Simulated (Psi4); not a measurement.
# Energy and gradient calculation, with input and output: CH5Al

- system: CH5Al, SMILES [H][Al]([H])[CH3]
- method: BHLYP/aug-cc-pVDZ, RKS (Psi4 1.11)

The geometry comes from this level: GFN2-xTB.

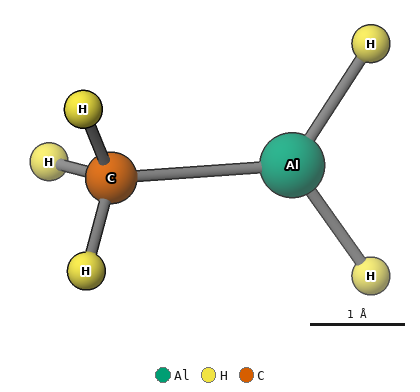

Fig. 1: The structure (ball-and-stick view, seen at a tilt). Sticks mark near contacts.

The input (job.dat):
```
memory 1600 mb

molecule m {
  Al     0.532240     0.925980    -0.002840
  H      2.079610     1.030730     0.039470
  H     -0.157080     2.315610    -0.032820
  C     -0.456800    -0.794540    -0.002750
  H     -0.578610    -1.223840    -1.005100
  H     -1.469240    -0.690290     0.408830
  H      0.049890    -1.563640     0.595200
  symmetry c1
}

set basis aug-cc-pVDZ
set reference rks
set puream true
set e_convergence 1e-09
set d_convergence 1e-08
set scf_type pk
set dft_radial_points 99
set dft_spherical_points 590

energy_value, wavefunction = gradient("bhhlyp", return_wfn=True)
oeprop(wavefunction, "QUADRUPOLE", "DIPOLE", "MULLIKEN_CHARGES", title="BHHLYP")
```

Command:
```bash
psi4 -i job.dat -o job.out -n 1
```

What the program printed:
```
Psi4 1.11 release

gradient() will perform analytic gradient computation.

   => Loading Basis Set <=

    Name: AUG-CC-PVDZ
    Role: ORBITAL
    Keyword: BASIS

         ---------------------------------------------------------
                                   SCF
                              RKS Reference
                        1 Threads,   1525 MiB Core
         ---------------------------------------------------------

  ==> Geometry <==

    Molecular point group: c1
    Full point group: C1

    Geometry (in Angstrom), charge = 0, multiplicity = 1:

       Center              X                  Y                   Z               Mass
    ------------   -----------------  -----------------  -----------------  -----------------
         AL           0.332264963576     0.578020080279    -0.000477384423    26.981538530000
         H            1.879634963576     0.682770080279     0.041832615577     1.007825032230
         H           -0.357055036424     1.967650080279    -0.030457384423     1.007825032230
         C           -0.656775036424    -1.142499919721    -0.000387384423    12.000000000000
         H           -0.778585036424    -1.571799919721    -1.002737384423     1.007825032230
         H           -1.669215036424    -1.038249919721     0.411192615577     1.007825032230
         H           -0.150085036424    -1.911599919721     0.597562615577     1.007825032230

  Running in c1 symmetry.

  Rotational constants: A =      2.60789  B =      0.34959  C =      0.32671 [cm^-1]
  Rotational constants: A =  78182.68065  B =  10480.46035  C =   9794.58322 [MHz]
  Nuclear repulsion =   50.267355864409339

  Charge       = 0
  Multiplicity = 1
  Electrons    = 24
  Nalpha       = 12
  Nbeta        = 12

  ==> Algorithm <==

  SCF Algorithm Type is PK.
  DIIS enabled.
  MOM disabled.
  Fractional occupation disabled.
  Guess Type is SAD.
  Energy threshold   = 1.00e-09
  Density threshold  = 1.00e-08
  Integral threshold = 1.00e-12

  ==> Primary Basis <==

  Basis Set: AUG-CC-PVDZ
    Blend: AUG-CC-PVDZ
    Number of shells: 45
    Number of basis functions: 95
    Number of Cartesian functions: 99
    Spherical Harmonics?: true
    Max angular momentum: 2

  ==> DFT Potential <==

   => LibXC <=

    Version 7.1.2

   => Composite Functional: BHANDHLYP <=

    BHandHLYP Hyb-GGA Exchange-Correlation Functional

    Defined through Gaussian implementation.

    Deriv               =              1
    GGA                 =           TRUE
    Meta                =          FALSE

    Exchange Hybrid     =           TRUE
    MP2 Hybrid          =          FALSE

   => Exchange Functionals <=

    0.5000         Becke 88

   => Exact (HF) Exchange <=

    0.5000               HF

   => Correlation Functionals <=

    1.0000   Lee, Yang & Parr

   => LibXC Density Thresholds  <==

    XC_HYB_GGA_XC_BHANDHLYP:  1.00E-15

   => Molecular Quadrature <=

    Radial Scheme          =       TREUTLER
    Pruning Scheme         =           NONE
    Nuclear Scheme         =       TREUTLER

    Blocking Scheme        =         OCTREE
    BS radius alpha        =              1
    Pruning alpha          =              1
    Radial Points          =             99
    Spherical Points       =            590
    Total Points           =         393985
    Total Blocks           =           2831
    Max Points             =            256
    Max Functions          =             95
    Weights Tolerance      =       1.00E-15

  ==> Integral Setup <==

  Using in-core PK algorithm.
   Calculation information:
      Number of atoms:                   7
      Number of AO shells:              45
      Number of primitives:            113
      Number of atomic orbitals:        99
      Number of basis functions:        95

      Integral cutoff                 1.00e-12
      Number of threads:                 1

  Performing in-core PK
  Using 20798160 doubles for integral storage.
  We computed 536014 shell quartets total.
  Whereas there are 536130 unique shell quartets.

  ==> DiskJK: Disk-Based J/K Matrices <==

    J tasked:                  Yes
    K tasked:                  Yes
    wK tasked:                  No
    Memory [MiB]:              621
    Schwarz Cutoff:          1E-12

  Cached 33.3% of DFT collocation blocks in 0.346 [GiB].

  Minimum eigenvalue in the overlap matrix is 6.4487290031E-04.
  Reciprocal condition number of the overlap matrix is 6.7159134440E-05.
    Using symmetric orthogonalization.

  ==> Pre-Iterations <==

  SCF Guess: Superposition of Atomic Densities via on-the-fly atomic UHF (no occupation information).

   -------------------------
    Irrep   Nso     Nmo
   -------------------------
     A         95      95
   -------------------------
    Total      95      95
   -------------------------

  ==> Iterations <==

                        Total Energy        Delta E     RMS |[F,P]|

   @RKS iter SAD:  -282.73839106043084   -2.82738e+02   0.00000e+00
   @RKS iter   1:  -283.27884193619832   -5.40451e-01   6.71727e-03 ADIIS/DIIS
   @RKS iter   2:  -283.31185114490637   -3.30092e-02   5.79453e-03 ADIIS/DIIS
   @RKS iter   3:  -283.49411127483074   -1.82260e-01   3.01973e-04 ADIIS/DIIS
   @RKS iter   4:  -283.49473476851614   -6.23494e-04   3.56804e-05 DIIS
   @RKS iter   5:  -283.49474578520193   -1.10167e-05   7.91519e-06 DIIS
   @RKS iter   6:  -283.49474626004434   -4.74842e-07   1.55918e-06 DIIS
   @RKS iter   7:  -283.49474628102359   -2.09793e-08   1.63692e-07 DIIS
   @RKS iter   8:  -283.49474628148835   -4.64752e-10   2.04032e-08 DIIS
   @RKS iter   9:  -283.49474628149534   -6.99174e-12   5.30044e-09 DIIS
  Energy and wave function converged.

  ==> Post-Iterations <==

   Electrons on quadrature grid:
      Ntotal   =   23.9999912417 ; deviation = -8.758e-06

    Orbital Energies [Eh]
    ---------------------

    Doubly Occupied:

       1A    -56.981549     2A    -10.567577     3A     -4.424859
       4A     -2.891484     5A     -2.885364     6A     -2.884588
       7A     -0.779010     8A     -0.471559     9A     -0.456130
      10A     -0.455118    11A     -0.345958    12A     -0.344704

    Virtual:

      13A     -0.025260    14A      0.006100    15A      0.022245
      16A      0.022771    17A      0.034990    18A      0.052490
      19A      0.056702    20A      0.057374    21A      0.065299
      22A      0.082399    23A      0.084867    24A      0.097507
      25A      0.110176    26A      0.116957    27A      0.130868
      28A      0.133711    29A      0.145251    30A      0.149472
      31A      0.159698    32A      0.198768    33A      0.220995
      34A      0.224597    35A      0.262574    36A      0.275559
      37A      0.285251    38A      0.295743    39A      0.301057
      40A      0.329037    41A      0.342018    42A      0.356231
      43A      0.361079    44A      0.369559    45A      0.379105
      46A      0.396813    47A      0.413138    48A      0.416364
      49A      0.437494    50A      0.451544    51A      0.472460
      52A      0.490707    53A      0.513240    54A      0.525367
      55A      0.563070    56A      0.571098    57A      0.604177
      58A      0.619658    59A      0.634453    60A      0.643342
      61A      0.658050    62A      0.737225    63A      0.749820
      64A      0.774688    65A      0.788410    66A      0.815654
      67A      0.914850    68A      0.921314    69A      0.959059
      70A      1.033155    71A      1.143623    72A      1.234487
      73A      1.244658    74A      1.260435    75A      1.588609
      76A      1.592373    77A      1.729614    78A      1.750135
      79A      1.765071    80A      1.780529    81A      1.829509
      82A      1.865917    83A      1.880284    84A      1.905584
      85A      1.923228    86A      1.983202    87A      2.038219
      88A      2.055579    89A      2.090021    90A      2.229008
      91A      2.340804    92A      2.364301    93A      2.601380
      94A      2.705850    95A      2.708513

    Final Occupation by Irrep:
              A
    DOCC [    12 ]
    NA   [    12 ]
    NB   [    12 ]

  @RKS Final Energy:  -283.49474628149534

   => Energetics <=

    Nuclear Repulsion Energy =             50.2673558644093390
    One-Electron Energy =                -490.9640125166122857
    Two-Electron Energy =                 170.5713153922398817
    DFT Exchange-Correlation Energy =     -13.3694050215322591
    Empirical Dispersion Energy =           0.0000000000000000
    VV10 Nonlocal Energy =                  0.0000000000000000
    Total Energy =                       -283.4947462814953383

Computation Completed

Properties will be evaluated at   0.000000,   0.000000,   0.000000 [a0]

Properties computed using the SCF density matrix

 Multipole Moments:

 ------------------------------------------------------------------------------------
     Multipole            Electronic (a.u.)      Nuclear  (a.u.)        Total (a.u.)
 ------------------------------------------------------------------------------------

 L = 1.  Multiply by 2.5417464519 to convert [e a0] to [Debye]
 Dipole X            :          1.1555644           -1.3162148           -0.1606504
 Dipole Y            :          2.0094798           -2.2902877           -0.2808079
 Dipole Z            :         -0.0223353            0.0167482           -0.0055871
 Magnitude           :                                                    0.3235628

 ------------------------------------------------------------------------------------

	total time  =         23 seconds =       0.38 minutes

         ------------------------------------------------------------
                                   SCF GRAD
         ------------------------------------------------------------

  ==> Geometry <==

    Molecular point group: c1
    Full point group: C1

    Geometry (in Angstrom), charge = 0, multiplicity = 1:

       Center              X                  Y                   Z               Mass
    ------------   -----------------  -----------------  -----------------  -----------------
         AL           0.332264963576     0.578020080279    -0.000477384423    26.981538530000
         H            1.879634963576     0.682770080279     0.041832615577     1.007825032230
         H           -0.357055036424     1.967650080279    -0.030457384423     1.007825032230
         C           -0.656775036424    -1.142499919721    -0.000387384423    12.000000000000
         H           -0.778585036424    -1.571799919721    -1.002737384423     1.007825032230
         H           -1.669215036424    -1.038249919721     0.411192615577     1.007825032230
         H           -0.150085036424    -1.911599919721     0.597562615577     1.007825032230

  Nuclear repulsion =   50.267355864409339

  ==> Basis Set <==

  Basis Set: AUG-CC-PVDZ
    Blend: AUG-CC-PVDZ
    Number of shells: 45
    Number of basis functions: 95
    Number of Cartesian functions: 99
    Spherical Harmonics?: true
    Max angular momentum: 2

  ==> DirectJKGrad: Integral-Direct SCF Gradients <==

    Gradient:                    1
    J tasked:                  Yes
    K tasked:                  Yes
    wK tasked:                  No
    Integrals threads:           1
    Schwarz Cutoff:          1E-12

  ==> DFT Potential <==

   => LibXC <=

    Version 7.1.2

   => Composite Functional: BHANDHLYP <=

    BHandHLYP Hyb-GGA Exchange-Correlation Functional

    Defined through Gaussian implementation.

    Deriv               =              1
    GGA                 =           TRUE
    Meta                =          FALSE

    Exchange Hybrid     =           TRUE
    MP2 Hybrid          =          FALSE

   => Exchange Functionals <=

    0.5000         Becke 88

   => Exact (HF) Exchange <=

    0.5000               HF

   => Correlation Functionals <=

    1.0000   Lee, Yang & Parr

   => LibXC Density Thresholds  <==

    XC_HYB_GGA_XC_BHANDHLYP:  1.00E-15

   => Molecular Quadrature <=

    Radial Scheme          =       TREUTLER
    Pruning Scheme         =           NONE
    Nuclear Scheme         =       TREUTLER

    Blocking Scheme        =         OCTREE
    BS radius alpha        =              1
    Pruning alpha          =              1
    Radial Points          =             99
    Spherical Points       =            590
    Total Points           =         393985
    Total Blocks           =           2831
    Max Points             =            256
    Max Functions          =             95
    Weights Tolerance      =       1.00E-15

  -Total Gradient:
     Atom            X                  Y                   Z
    ------   -----------------  -----------------  -----------------
       1        0.005012357488     0.008902182872     0.000405664005
       2       -0.009631069721     0.003923984017    -0.000151387394
       3        0.008187111364    -0.006330231783     0.000418939003
       4        0.000665561917    -0.000208250010    -0.003340764541
       5       -0.001519044300    -0.002418210818     0.000110635007
       6       -0.002266921280    -0.001364716409     0.001156067429
       7       -0.000447556306    -0.002503952971     0.001400867739

	total time  =         11 seconds =       0.18 minutes

Properties will be evaluated at   0.000000,   0.000000,   0.000000 [a0]

Properties computed using the BHHLYP density matrix

 Multipole Moments:

 ------------------------------------------------------------------------------------
     Multipole            Electronic (a.u.)      Nuclear  (a.u.)        Total (a.u.)
 ------------------------------------------------------------------------------------

 L = 1.  Multiply by 2.5417464519 to convert [e a0] to [Debye]
 Dipole X            :          1.1555644           -1.3162148           -0.1606504
 Dipole Y            :          2.0094798           -2.2902877           -0.2808079
 Dipole Z            :         -0.0223353            0.0167482           -0.0055871
 Magnitude           :                                                    0.3235628

 L = 2.  Multiply by 1.3450342976 to convert [e a0^2] to [Debye ang]
 Quadrupole XX       :        -58.2265856           39.6346617          -18.5919239
 Quadrupole XY       :        -38.8746192           38.6512852           -0.2233340
 Quadrupole XZ       :         -0.4462601            0.3343650           -0.1118951
 Quadrupole YY       :       -103.5238218           84.6906026          -18.8332192
 Quadrupole YZ       :          0.1691318           -0.0907690            0.0783628
 Quadrupole ZZ       :        -19.0905862            5.4791712          -13.6114151
 Traceless XX        :          2.0537456           -3.6334834           -1.5797378
 Traceless YY        :        -43.2434906           41.4224574           -1.8210332
 Traceless ZZ        :         41.1897450          -37.7889740            3.4007710

 ------------------------------------------------------------------------------------
  Mulliken Charges: (a.u.)
   Center  Symbol    Alpha    Beta     Spin     Total
       1    AL     6.39184  6.39184  0.00000  0.21631
       2     H     0.46768  0.46768  0.00000  0.06463
       3     H     0.46560  0.46560  0.00000  0.06879
       4     C     2.78843  2.78843  0.00000  0.42314
       5     H     0.62692  0.62692  0.00000 -0.25383
       6     H     0.63074  0.63074  0.00000 -0.26148
       7     H     0.62878  0.62878  0.00000 -0.25756

   Total alpha = 12.00000, Total beta = 12.00000, Total charge = -0.00000

    Psi4 run time: 0:00:33.41
```

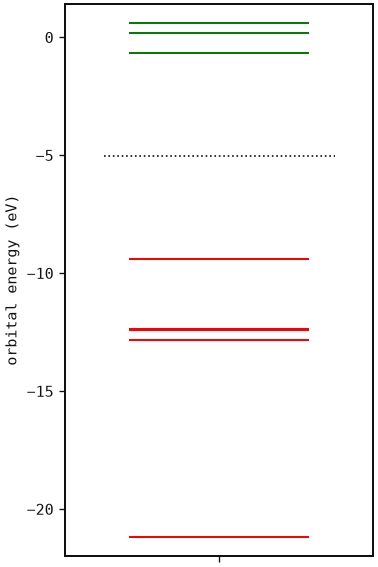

Fig. 2: Orbital energies near the frontier; the dotted line parts filled from empty levels, and levels within 0.02 eV of each other stand side by side. Highest filled −9.38 eV, lowest empty −0.69 eV, 8.69 eV apart.

Results in brief:

```tsv
quantity	value
outcome	converged
total energy	−283.494746 hartree
basis functions	95
largest force	0.535 eV/Å
HOMO	−9.38 eV
LUMO	−0.69 eV
dipole moment	0.82 D
hardware	1 thread of AMD EPYC (Zen 3), 176 GiB of memory available, shared host
wall time	35 s
peak memory	0.82 GiB
```
